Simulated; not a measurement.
Run report: PtHSe$_{2}$, geometry relaxation (part 1 of 2)

The run: geometry relaxation of PtHSe$_{2}$ (slab, 4 atoms in the cell). Method and program: DFT PBE+D3(BJ), scalar-relativistic, plane waves, PAW, PAW set soft_1, spin-polarised.

The input holds or restrains some coordinates. Forces given for the steps count only the free coordinates.

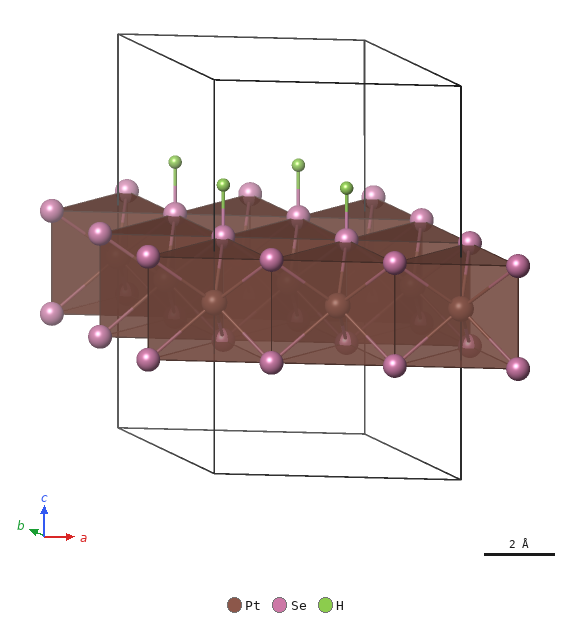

Figure 1. The structure as given in the input (polyhedral view of the 2 × 2 repeat of the cell, with the vacuum cut short, seen slightly off an axis; polyhedra are completed across the faces of the cell). An atom can appear more than once, as a periodic image.

Input:
```yaml
crystal:
  lattice:
    - [3.5659183384, 0.0, 0.0]
    - [-1.7829591692, 3.0881758689, 0.0]
    - [0.0, 0.0, 18.5146311005]
  atoms:
    - { symbol: Pt, position: [0.0, 0.0, 0.2974574822] }
    - { symbol: Se, position: [0.3333333333, 0.6666666667, 0.378869612] }
    - { symbol: Se, position: [0.3333333333, 0.6666666667, 0.2160453524] }
    - { symbol: H, position: [0.3333333333, 0.6666666667, 0.4609668459], spin: 1.0 }
basis:
  ecutwfc: 420
kpoints:
  mp_grid: { grid: [9, 9, 1] }
hamiltonian:
  xc: pbe
  pseudopotentials: { kind: paw, paw: { folder: soft_1 } }
  dispersion: d3bj
scf:
  occupations: { method: gaussian, width: 0.1 }
output:
  forces: true
  eigenvalues: true
  populations: true
magnetization:
  spin_polarized: true
relax:
  adjacent_minimum: "off"
  f_tol: 0.025
  max_steps: 16
  constraints: [{ sites: [0, 1, 2] }, { sites: [3], fix: xy }]
efield:
  axis: 3
  dipole_correction: true
  ramp_width: 0.04
```

Launch command:
```bash
dft run input.yaml --threads 2 --pin off --max-ram 6144MiB --backend cpu --events-out ev --progress --plain --runs-dir out
```

The program's output:
```
Engine: dft, x86_64-unknown-linux-gnu
Pseudopotentials: kind: paw
Pseudopotential: Pt, paw, valence charge 18, recommended cutoff 420 eV (normal), [file]
Pseudopotential: Se, paw, valence charge 16, recommended cutoff 420 eV (normal), [file]
Pseudopotential: H, paw, valence charge 1, recommended cutoff 420 eV (normal), [file]
Functional definition: PBE
  parameter kappa = 0.804
  parameter beta = 0.06672455060314922
  exchange = pbe_x(kappa = kappa, mu = beta*pi^2/3)
  correlation = pbe_c(beta = beta)
Crystal: 4 atoms, lattice volume = 203.887 Å³
Basis set: ecut = 420 eV, 3943 PW (Γ), exchange–correlation on 48×48×250 points (8 copies of the dense FFT grid, shifted against one another)
Bands: 32, of which v1, the nominal top of the filled ones, is band 26 counted from 1 (25 counted from 0)
Symmetry: 6 space group operations
k-points: 12 of 81 (time reversal used)
Non-local potential: Pt, projectors of the file, l = 0: 3, l = 1: 2, l = 2: 2, l = 3: 1
Non-local potential: Se, projectors of the file, l = 0: 2, l = 1: 2, l = 2: 3, l = 3: 1
Non-local potential: H, projectors of the file, l = 0: 2, l = 1: 1
PAW form: soft (Blöchl's): semilocal exchange-correlation on the pseudo side does not see the compensation charge
PAW one-centre angular grid: Pt, 590 points (default); XC on 64 Gauss nodes
PAW one-centre angular grid: Se, 590 points (default); XC on 64 Gauss nodes
PAW one-centre angular grid: H, 110 points (default); XC on 64 Gauss nodes
Initial density: superposition of atomic densities (neutral atoms: chi_scale 0, normalization atom)
Starting moments: Σ|m| = 1 μB on 1 of 4 sites
Initial wavefunctions: pseudopotential atomic-orbital guess
Functional: x = pbe(κ = 0.804, μ = 0.2195149727645171), c = pbe(β = 0.06672455060314922)
SCF iter   1: F=—  HF=-23478.366121 eV  |F-HF|=—  |Δ(HF+E_count)|=         —  Δρ=2.27e-2 (↑1.56e-2 ↓2.27e-2)  dr2=2.47e0  dr2_m=1.96e-1  M=0.386 μB ∫|m|=0.546 μB  β_m=0.30  ethr=3.10e-3  p=0.000 e·Å  D=1.88e-5 V/Å  ΔV_dip=-0.00 eV  dr2_dipole=1.31e-1  V_vac-E_F(+/−)=4.61/4.61 eV  ⟨swp⟩=7.2  Hψ=3453  notcnv=0  defer=1
efield: sawtooth ramp at fractional position 0.8185 (placed from the atoms, in the widest stretch of the axis that holds none; the zero of the levels goes with the place), width 0.0400; the density the first Hamiltonian is built on has a dipole p = 0.000 e·Å; the dipole correction subtracts the counter field D = 1.88e-5 V/Å, which shifts the + side's vacuum level by -0.00 eV against the − side's; the planar-averaged density in the ramp window peaks in size at 2.7e-5 e/Å³
preconditioner: auto → LDOS  [metal: Δε(μ)=0.034 eV  Ē_g=9.697 eV  σ=0.100 eV  W_gap=0.19  n_scr=42 (ndim 8)  ℏωp=12.5 eV  f_vac=0.626  D(μ)=1.97/eV (n_scr^D=6)]
spin=Collinear: LDOS preconditioning applied to the charge; magnetization (m = ρ↑ − ρ↓) channel mixes plain (no charge-response kernel on spin).
SCF iter   2: F=—  HF=-23478.438776 eV  |F-HF|=—  |Δ(HF+E_count)|=   7.27e-2  Δρ=1.74e-2 (↑1.11e-2 ↓1.74e-2)  dr2=1.31e0  dr2_m=1.31e-1  M=0.353 μB ∫|m|=0.470 μB  β_m=0.30  ethr=3.10e-3  p=0.028 e·Å  D=2.50e-2 V/Å  ΔV_dip=-0.46 eV  dr2_dipole=2.92e-2  V_vac-E_F(+/−)=4.21/4.67 eV  ⟨swp⟩=2.5  Hψ=1221  notcnv=0  defer=33  κ⁻¹=1.0e0(r=1)
SCF iter   3: F=—  HF=-23478.400774 eV  |F-HF|=—  |Δ(HF+E_count)|=   3.80e-2  Δρ=1.00e-2 (↑5.85e-3 ↓1.00e-2)  dr2=2.77e-1  dr2_m=8.66e-2  M=0.328 μB ∫|m|=0.414 μB  β_m=0.30  ethr=2.57e-3  p=0.070 e·Å  D=6.20e-2 V/Å  ΔV_dip=-1.15 eV  dr2_dipole=4.00e-4  V_vac-E_F(+/−)=3.61/4.76 eV  ⟨swp⟩=2.5  Hψ=1175  notcnv=0  defer=33  κ⁻¹=3.1e-2(r=2)
SCF iter   4: F=—  HF=-23478.451518 eV  |F-HF|=—  |Δ(HF+E_count)|=   5.07e-2  Δρ=6.25e-3 (↑5.12e-3 ↓6.25e-3)  dr2=5.36e-2  dr2_m=5.46e-2  M=0.309 μB ∫|m|=0.379 μB  β_m=0.30  ethr=5.44e-4  p=0.082 e·Å  D=7.30e-2 V/Å  ΔV_dip=-1.35 eV  dr2_dipole=1.45e-4  V_vac-E_F(+/−)=3.52/4.88 eV  ⟨swp⟩=2.1  Hψ=1048  notcnv=0  defer=33  κ⁻¹=2.9e-3(r=3)
SCF iter   5: F=—  HF=-23478.494371 eV  |F-HF|=—  |Δ(HF+E_count)|=   4.29e-2  Δρ=4.59e-3 (↑4.59e-3 ↓4.32e-3)  dr2=1.38e-2  dr2_m=3.40e-2  M=0.289 μB ∫|m|=0.347 μB  β_m=0.30  ethr=1.05e-4  p=0.084 e·Å  D=7.45e-2 V/Å  ΔV_dip=-1.38 eV  dr2_dipole=6.01e-5  V_vac-E_F(+/−)=3.58/4.96 eV  ⟨swp⟩=2.0  Hψ=1098  notcnv=0  defer=33  κ⁻¹=1.3e-3(r=4)
SCF iter   6: F=—  HF=-23478.520603 eV  |F-HF|=—  |Δ(HF+E_count)|=   2.62e-2  Δρ=3.45e-3 (↑3.45e-3 ↓3.29e-3)  dr2=1.29e-3  dr2_m=2.11e-2  M=0.270 μB ∫|m|=0.318 μB  β_m=0.30  ethr=2.71e-5  p=0.081 e·Å  D=7.16e-2 V/Å  ΔV_dip=-1.33 eV  dr2_dipole=2.60e-6  V_vac-E_F(+/−)=3.70/5.02 eV  ⟨swp⟩=2.0  Hψ=1189  notcnv=0  defer=33  κ⁻¹=9.0e-5(r=5)
SCF iter   7: F=—  HF=-23478.535993 eV  |F-HF|=—  |Δ(HF+E_count)|=   1.54e-2  Δρ=2.67e-3 (↑2.65e-3 ↓2.67e-3)  dr2=2.51e-4  dr2_m=1.32e-2  M=0.251 μB ∫|m|=0.292 μB  β_m=0.30  ethr=2.52e-6  p=0.079 e·Å  D=6.97e-2 V/Å  ΔV_dip=-1.29 eV  dr2_dipole=4.33e-7  V_vac-E_F(+/−)=3.75/5.04 eV  ⟨swp⟩=2.0  Hψ=1083  notcnv=0  defer=33  κ⁻¹=7.7e-6(r=6)
SCF iter   8: F=—  HF=-23478.545771 eV  |F-HF|=—  |Δ(HF+E_count)|=   9.78e-3  Δρ=2.18e-3 (↑2.07e-3 ↓2.18e-3)  dr2=1.88e-4  dr2_m=8.41e-3  M=0.233 μB ∫|m|=0.267 μB  β_m=1.01  ethr=4.92e-7  p=0.078 e·Å  D=6.93e-2 V/Å  ΔV_dip=-1.28 eV  dr2_dipole=1.05e-5  V_vac-E_F(+/−)=3.76/5.05 eV  ⟨swp⟩=3.0  Hψ=1154  notcnv=0  defer=33
Mixer restart at iter 8: flushing history
spin-set hold released at iteration 8 (site moments contracting): the magnetisation degrees of freedom join the quasi-Newton model from the next iteration; the mixer history was flushed
SCF iter   9: F=—  HF=-23478.560532 eV  |F-HF|=—  |Δ(HF+E_count)|=   1.48e-2  Δρ=9.11e-4 (↑7.63e-4 ↓9.11e-4)  dr2=3.80e-4  dr2_m=1.28e-3  M=0.176 μB ∫|m|=0.193 μB  β_m=0.38  ethr=3.68e-7  p=0.078 e·Å  D=6.92e-2 V/Å  ΔV_dip=-1.28 eV  dr2_dipole=4.50e-5  V_vac-E_F(+/−)=3.77/5.05 eV  ⟨swp⟩=3.2  Hψ=1318  notcnv=0  defer=33
density mixer auto → msr1: a metal under ldos (density of states about μ 1.23 of a free-electron gas's, 42 screened modes)
SCF iter  10: F=—  HF=-23478.563204 eV  |F-HF|=—  |Δ(HF+E_count)|=   2.67e-3  Δρ=5.53e-4 (↑5.53e-4 ↓5.32e-4)  dr2=2.57e-4  dr2_m=5.31e-4  M=0.136 μB ∫|m|=0.144 μB  β_m=0.69  ethr=3.68e-7  p=0.078 e·Å  D=6.88e-2 V/Å  ΔV_dip=-1.27 eV  dr2_dipole=3.38e-5  V_vac-E_F(+/−)=3.78/5.06 eV  ⟨swp⟩=3.0  Hψ=1274  notcnv=0  defer=32
SCF iter  11: F=—  HF=-23478.564784 eV  |F-HF|=—  |Δ(HF+E_count)|=   1.58e-3  Δρ=2.64e-4 (↑2.64e-4 ↓2.63e-4)  dr2=2.73e-5  dr2_m=1.26e-4  M=0.066 μB ∫|m|=0.069 μB  β_m=0.84  ethr=3.68e-7  p=0.077 e·Å  D=6.82e-2 V/Å  ΔV_dip=-1.26 eV  dr2_dipole=2.61e-6  V_vac-E_F(+/−)=3.80/5.07 eV  ⟨swp⟩=3.0  Hψ=1491  notcnv=0  defer=32
SCF iter  12: F=—  HF=-23478.565054 eV  |F-HF|=—  |Δ(HF+E_count)|=   2.70e-4  Δρ=9.79e-5 (↑9.79e-5 ↓9.51e-5)  dr2=9.42e-6  dr2_m=1.45e-5  M=0.019 μB ∫|m|=0.020 μB  β_m=0.89  ethr=3.06e-8  p=0.077 e·Å  D=6.80e-2 V/Å  ΔV_dip=-1.26 eV  dr2_dipole=4.97e-7  V_vac-E_F(+/−)=3.81/5.07 eV  ⟨swp⟩=13.6  Hψ=4303  notcnv=0
SCF iter  13: F=—  HF=-23478.565083 eV  |F-HF|=—  |Δ(HF+E_count)|=   2.93e-5  Δρ=2.34e-5 (↑2.05e-5 ↓2.34e-5)  dr2=3.30e-6  dr2_m=6.91e-7  M=0.004 μB ∫|m|=0.004 μB  β_m=0.93  ethr=1.85e-8  p=0.077 e·Å  D=6.80e-2 V/Å  ΔV_dip=-1.26 eV  dr2_dipole=1.87e-7  V_vac-E_F(+/−)=3.81/5.07 eV  ⟨swp⟩=7.2  Hψ=3428  notcnv=0
SCF iter  14: F=—  HF=-23478.565084 eV  |F-HF|=—  |Δ(HF+E_count)|=   7.64e-7  Δρ=1.10e-5 (↑7.41e-6 ↓1.10e-5)  dr2=1.02e-6  dr2_m=7.72e-8  M=0.002 μB ∫|m|=0.002 μB  β_m=0.96  ethr=6.47e-9  p=0.077 e·Å  D=6.81e-2 V/Å  ΔV_dip=-1.26 eV  dr2_dipole=2.59e-7  V_vac-E_F(+/−)=3.81/5.07 eV  ⟨swp⟩=6.4  Hψ=2688  notcnv=0
SCF iter  15: F=—  HF=-23478.565084 eV  |F-HF|=—  |Δ(HF+E_count)|=   1.57e-7  Δρ=4.60e-6 (↑4.60e-6 ↓4.03e-6)  dr2=3.67e-7  dr2_m=8.15e-9  M=0.001 μB ∫|m|=0.001 μB  β_m=0.91  ethr=2.01e-9  p=0.077 e·Å  D=6.81e-2 V/Å  ΔV_dip=-1.26 eV  dr2_dipole=3.37e-8  V_vac-E_F(+/−)=3.81/5.07 eV  ⟨swp⟩=5.6  Hψ=2625  notcnv=0
SCF iter  16: F=-23478.565084 eV  HF=-23478.565084 eV  |F-HF|=1.91e-8  |Δ(HF+E_count)|=   5.36e-8  Δρ=1.49e-6 (↑1.35e-6 ↓1.49e-6)  dr2=3.22e-8  dr2_m=1.20e-9  M=0.000 μB ∫|m|=0.000 μB  ethr=7.20e-10  p=0.077 e·Å  D=6.81e-2 V/Å  ΔV_dip=-1.26 eV  dr2_dipole=7.83e-9  V_vac-E_F(+/−)=3.81/5.07 eV  ⟨swp⟩=5.6  Hψ=2254  notcnv=0
WARN: the starting moments were not kept: the SCF closed with an absolute magnetisation of 1.1e-4 μB, where they sum to 1 μB in size (1 site). That is at most 0.1 of that sum. Measured as dr2_m measures the in/out step, that magnetisation stands 2.1e-9 eV from none, at or under the dr2_threshold of 1.6e-5 eV: it is no larger than a step whose dr2_m would equal this threshold. The system may hold no moment; this SCF shows only that its start led to no more than that. To try another start: raise the starting moments (crystal.atoms[].spin, magnetization.per_species, magnetization.initial_magnetization, or on a non-collinear deck that types none of these the spinor_matrix: blocks that start its atoms; where the total moment is fixed, keep their sum and leave initial_magnetization as it is; typed ones take the place of any that the run laid by itself, positive ones on a crystal's lanthanoids without a Hubbard term where scf.initial_density.shell_occupations: [] is typed) or, if the notice of its spin-set hold's release reads "site moments contracting" or "site moments show no strong build", lengthen the hold (scf.mixing.spin_hold: { on: { confirm: 4 } }). Each may lead to a state that holds a moment. A second SCF, from the converged charge density, with the starting moments and any scf.initial_density.shell_occupations laid on it anew, would have followed, and was not run: the deck does not ask for one (magnetization.retry_lost_moments is false, the default). To let it run, set magnetization.retry_lost_moments: true and run the deck again, where that key's refused combinations let it; where memory then withholds it, that run's warning says so.
SCF 1 converged in 16 iterations: F = -23478.565084 eV  dr2 = 3.22e-8
  greatest PAW one-centre occupation: 1.000 electrons in one spin orbital (limit 2), on the Pt atom at site 0 (counted from 0), in its partial waves of l = 0
relax step   1: F+E_penalty+E_count = -23478.56508406 eV  Δ(F+E_penalty+E_count) = +0.000e0 eV  max|allowed force component| = 4.744e-1 eV/Å  Δτ_max = 0.0000 Å  (16 SCF iters, dr2 threshold 1.56e-5 eV, accepted)
Initial density: handed on by an earlier stage of this run
Starting moments: Σ|m| = 1 μB on 1 of 4 sites; this step starts from the density that it was given
Initial wavefunctions: those handed on with the density
iter 1 solved again at ethr=3.94e-6 eV; its pass at ethr=3.10e-3 eV (dr2=2.01e-3 eV) is discarded
SCF iter   1: F=—  HF=-23478.570549 eV  |F-HF|=—  |Δ(HF+E_count)|=         —  Δρ=1.02e-3 (↑5.10e-4 ↓1.02e-3)  dr2=1.86e-3  dr2_m=8.04e-4  M=0.009 μB ∫|m|=0.019 μB  β_m=0.30  ethr=3.94e-6  p=0.077 e·Å  D=6.81e-2 V/Å  ΔV_dip=-1.26 eV  dr2_dipole=8.57e-5  V_vac-E_F(+/−)=3.82/5.08 eV  ⟨swp⟩=2.0  Hψ=2281  notcnv=0  defer=23
efield: sawtooth ramp at fractional position 0.8185 (handed on by an earlier solve), width 0.0400; the density the first Hamiltonian is built on has a dipole p = 0.077 e·Å; the dipole correction subtracts the counter field D = 6.81e-2 V/Å, which shifts the + side's vacuum level by -1.26 eV against the − side's; the planar-averaged density in the ramp window peaks in size at 2.7e-5 e/Å³
preconditioner: auto → LDOS  [metal: Δε(μ)=0.056 eV  Ē_g=9.544 eV  σ=0.100 eV  W_gap=0.29  n_scr=42 (ndim 8)  ℏωp=12.5 eV  f_vac=0.634  D(μ)=4.35/eV (n_scr^D=10)]
spin=Collinear: LDOS preconditioning applied to the charge; magnetization (m = ρ↑ − ρ↓) channel mixes plain (no charge-response kernel on spin).
SCF iter   2: F=—  HF=-23478.571301 eV  |F-HF|=—  |Δ(HF+E_count)|=   7.52e-4  Δρ=7.42e-4 (↑3.73e-4 ↓7.42e-4)  dr2=1.12e-3  dr2_m=4.45e-4  M=0.009 μB ∫|m|=0.017 μB  β_m=0.65  ethr=3.65e-6  p=0.076 e·Å  D=6.76e-2 V/Å  ΔV_dip=-1.25 eV  dr2_dipole=8.51e-5  V_vac-E_F(+/−)=3.83/5.08 eV  ⟨swp⟩=1.5  Hψ=768  notcnv=0  defer=23
density mixer auto → msr1: a metal under ldos (density of states about μ 1.23 of a free-electron gas's, 42 screened modes)
SCF iter   3: F=—  HF=-23478.572244 eV  |F-HF|=—  |Δ(HF+E_count)|=   9.43e-4  Δρ=1.12e-4 (↑7.68e-5 ↓1.12e-4)  dr2=1.27e-4  dr2_m=6.52e-6  M=0.008 μB ∫|m|=0.010 μB  β_m=0.79  ethr=2.20e-6  p=0.074 e·Å  D=6.57e-2 V/Å  ΔV_dip=-1.22 eV  dr2_dipole=2.58e-5  V_vac-E_F(+/−)=3.86/5.08 eV  ⟨swp⟩=2.0  Hψ=999  notcnv=0  defer=23
SCF iter   4: F=—  HF=-23478.572255 eV  |F-HF|=—  |Δ(HF+E_count)|=   1.04e-5  Δρ=4.80e-5 (↑3.74e-5 ↓4.80e-5)  dr2=3.35e-5  dr2_m=1.44e-6  M=0.006 μB ∫|m|=0.006 μB  β_m=0.72  ethr=2.48e-7  p=0.073 e·Å  D=6.50e-2 V/Å  ΔV_dip=-1.20 eV  dr2_dipole=8.32e-6  V_vac-E_F(+/−)=3.87/5.08 eV  ⟨swp⟩=2.0  Hψ=995  notcnv=0  defer=23
iter 5 did not close the SCF: its close was put off for a magnetic moment that had not settled (scf_convergence_deferred on its scf_iter line)
SCF iter   5: F=-23478.572251 eV  HF=-23478.572254 eV  |F-HF|=3.27e-6  |Δ(HF+E_count)|=   9.63e-7  Δρ=2.61e-5 (↑2.61e-5 ↓2.16e-5)  dr2=3.98e-6  dr2_m=8.36e-7  M=0.004 μB ∫|m|=0.004 μB  β_m=0.86  ethr=2.76e-8  p=0.073 e·Å  D=6.47e-2 V/Å  ΔV_dip=-1.20 eV  dr2_dipole=1.20e-6  V_vac-E_F(+/−)=3.88/5.08 eV  ⟨swp⟩=10.2  Hψ=3397  notcnv=0
iter 6 did not close the SCF: its close was put off for a magnetic moment that had not settled (scf_convergence_deferred on its scf_iter line)
SCF iter   6: F=-23478.572255 eV  HF=-23478.572255 eV  |F-HF|=3.53e-7  |Δ(HF+E_count)|=   1.50e-6  Δρ=1.30e-5 (↑1.30e-5 ↓1.05e-5)  dr2=6.59e-7  dr2_m=1.94e-7  M=0.002 μB ∫|m|=0.003 μB  β_m=0.88  ethr=7.80e-9  p=0.073 e·Å  D=6.46e-2 V/Å  ΔV_dip=-1.20 eV  dr2_dipole=7.11e-8  V_vac-E_F(+/−)=3.88/5.08 eV  ⟨swp⟩=5.5  Hψ=2817  notcnv=0
iter 7 did not close the SCF: its close was put off for a magnetic moment that had not settled (scf_convergence_deferred on its scf_iter line)
SCF iter   7: F=-23478.572256 eV  HF=-23478.572256 eV  |F-HF|=2.70e-8  |Δ(HF+E_count)|=   3.00e-7  Δρ=6.34e-6 (↑6.34e-6 ↓5.67e-6)  dr2=6.54e-8  dr2_m=5.99e-8  M=0.001 μB ∫|m|=0.002 μB  β_m=0.94  ethr=1.29e-9  p=0.073 e·Å  D=6.46e-2 V/Å  ΔV_dip=-1.20 eV  dr2_dipole=7.34e-10  V_vac-E_F(+/−)=3.88/5.08 eV  ⟨swp⟩=3.5  Hψ=2587  notcnv=0
iter 8 did not close the SCF: its close was put off for a magnetic moment that had not settled (scf_convergence_deferred on its scf_iter line)
SCF iter   8: F=-23478.572256 eV  HF=-23478.572256 eV  |F-HF|=1.93e-8  |Δ(HF+E_count)|=   1.32e-7  Δρ=3.12e-6 (↑3.12e-6 ↓2.62e-6)  dr2=3.91e-8  dr2_m=1.10e-8  M=0.001 μB ∫|m|=0.001 μB  β_m=0.87  ethr=1.28e-10  p=0.073 e·Å  D=6.46e-2 V/Å  ΔV_dip=-1.20 eV  dr2_dipole=5.43e-9  V_vac-E_F(+/−)=3.88/5.08 eV  ⟨swp⟩=3.0  Hψ=2546  notcnv=0
SCF iter   9: F=-23478.572256 eV  HF=-23478.572256 eV  |F-HF|=1.09e-8  |Δ(HF+E_count)|=   2.26e-8  Δρ=1.46e-6 (↑1.33e-6 ↓1.46e-6)  dr2=1.33e-8  dr2_m=2.96e-9  M=0.000 μB ∫|m|=0.000 μB  ethr=7.66e-11  p=0.073 e·Å  D=6.46e-2 V/Å  ΔV_dip=-1.20 eV  dr2_dipole=3.85e-9  V_vac-E_F(+/−)=3.88/5.08 eV  ⟨swp⟩=3.1  Hψ=2414  notcnv=0
the starting moments were not kept: the SCF closed with an absolute magnetisation of 3.7e-4 μB, where they sum to 1 μB in size (1 site). That is at most 0.1 of that sum. Measured as dr2_m measures the in/out step, that magnetisation stands 1.9e-8 eV from none, at or under the dr2_threshold of 1.4e-5 eV: it is no larger than a step whose dr2_m would equal this threshold.
SCF 2 converged in 9 iterations: F = -23478.572256 eV  dr2 = 1.33e-8
relax step   2: F+E_penalty+E_count = -23478.57225586 eV  Δ(F+E_penalty+E_count) = -7.172e-3 eV  max|allowed force component| = 1.714e-1 eV/Å  Δτ_max = 0.0224 Å  (9 SCF iters, dr2 threshold 1.41e-5 eV, accepted)
```

Run time: a run of the PBE+D3(BJ) relaxation behind this (4 atoms in its input) took 32 s of wall time on 2 threads of Arm Neoverse V2, with a peak memory of 0.5 GiB. The host was shared, so the time is rough. The program was a development build.
